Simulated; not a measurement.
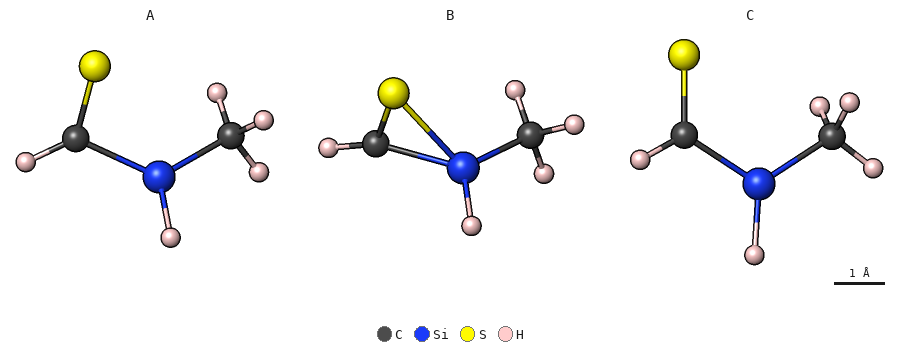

3 geometries from one relaxation of C₂H₅SSi (charge +1), in shuffled order. The picture is a ball-and-stick view, seen at a tilt.

The run was meant to prepare an end point of a later path (torsion) calculation, from a guessed geometry; whether the relaxed structure still is that end point isn't judged here.

Level of theory: RKS PBE/cc-pVDZ. Set-up: no spin polarisation; force threshold 0.015 eV/Å; at most 40 steps.

**Put them in the order of the run, from the start to the converged end.**

C, A, B. They are steps 0, 14, 24, at +22.7 kcal/mol, +13.6 kcal/mol relative to the last. After 22 accepted moves (24 points after the start) the energy has fallen by 22.7 kcal/mol. Largest force component: 1.6 eV/Å at the start, 0.0096 eV/Å at the end. The line search rejected the trial steps at points 10, 18 of the run, counted from 0. An H atom moves most after the best rigid fit: 1.36 Å. Largest moves by element: H 1.36 Å, S 1.23 Å, Si 0.49 Å, C 0.48 Å. Some distances before and after: S–Si 3.058 → 2.295 Å, H–Si 1.455 → 1.494 Å, C–S 1.631 → 1.660 Å, C–Si 1.881 → 1.864 Å. Bond angles that change, for instance: Si–C–S 120.9° → 81.1°, Si–C–H 120.6° → 151.8°, S–C–H 118.5° → 127.1°. Among other motions, torsion angles change about C–Si by about 95°, C–Si by about 70°. Cost: 73 s on 1 thread of Intel(R) Xeon(R) Processor @ 2.70GHz (shared host), peak memory 0.14 GiB.
